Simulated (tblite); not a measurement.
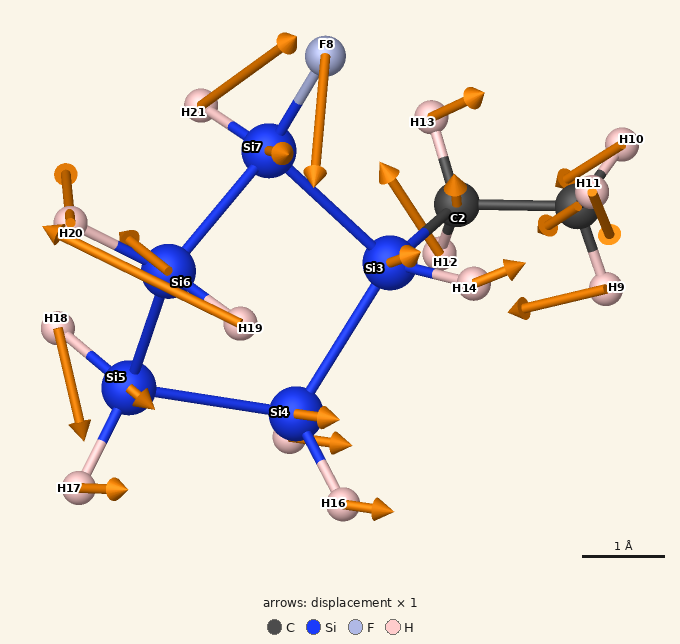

This is a relaxation of C₂H₁₃FSi₅. The starting structure is drawn; orange arrows show the displacements, at their true length. The two geometries are superimposed by the best rigid fit.

A ball-and-stick model, seen at a tilt.

The calculation used tblite 0.8.0, GFN2-xTB geometry optimisation, gas phase. 

Q: What happened in the run?

A: Over 240 geometry steps the energy falls by 120.7 kJ/mol. The largest move after the best rigid fit is that of an H atom, 2.80 Å. By element the largest moves are H 2.80 Å, F 2.07 Å, Si 1.16 Å, C 0.94 Å. Among the contacts that change: Si–Si 2.223 → 2.355 Å, Si–Si 2.232 → 2.339 Å, C–Si 1.855 → 1.912 Å, C–H 1.134 → 1.092 Å. Bond angles that change, for instance: F–Si–H 113.7° → 99.3°, Si–Si–H 107.9° → 120.0°, Si–Si–H 107.9° → 118.6°. Among other motions, torsion angles change about Si–Si by about 75°, C–Si by about 55°, Si–Si by about 40°. Cost: 3.6 s on 1 thread of Arm Neoverse V1, on a shared host.
